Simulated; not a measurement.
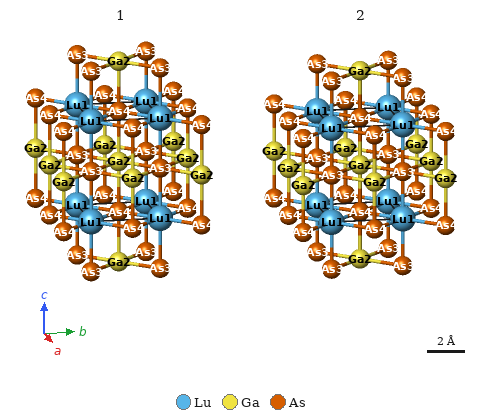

Two geometries of crystalline LuGaAs2 (built on the CaCeN2-123 type type), drawn at one scale. One is the start of a relaxation, the other its converged end. Style: ball-and-stick. Shown: the cell of the calculation, slightly off an axis.

Level of theory: DFT, PBEsol, plane waves, PAW. (plane-wave cutoff 420 eV; k-point mesh 6 × 6 × 4; occupations fermi dirac; smearing width 0.03 eV; no spin polarisation; cell and atoms relaxed; force threshold 0.01 eV/Å; at most 120 steps)

> Which of the two is the end point?

Structure 1 is the relaxed one. Over 4 accepted moves (5 points after the start) the energy falls by 50.6 meV per atom. All forces vanish by symmetry, so only the cell relaxes. Pressure: 1.08 GPa at the start and 0.00 GPa at the end. The SCF was repeated once at an unchanged geometry on a basis and grid sized afresh for the cell, which shifted the energy by 0.1 meV per atom at most. The atoms keep their places relative to the cell (all moves are under 0.005 Å). Cell: a = b 3.989 → 3.864 Å (−3.2 %), c 5.321 → 5.670 Å (+6.6 %). Volume −0.1 %. Near-neighbour distances that change, for instance: Lu1–As3 2.661 → 2.835 Å, Ga2–As4 2.661 → 2.835 Å, Ga2–As3 2.821 → 2.732 Å, Lu1–As4 2.821 → 2.732 Å. The space group stays P4/mmm (No. 123). Cost: 27 s on 2 threads of Arm Neoverse V2, with other jobs on the host, peak memory 0.42 GiB.
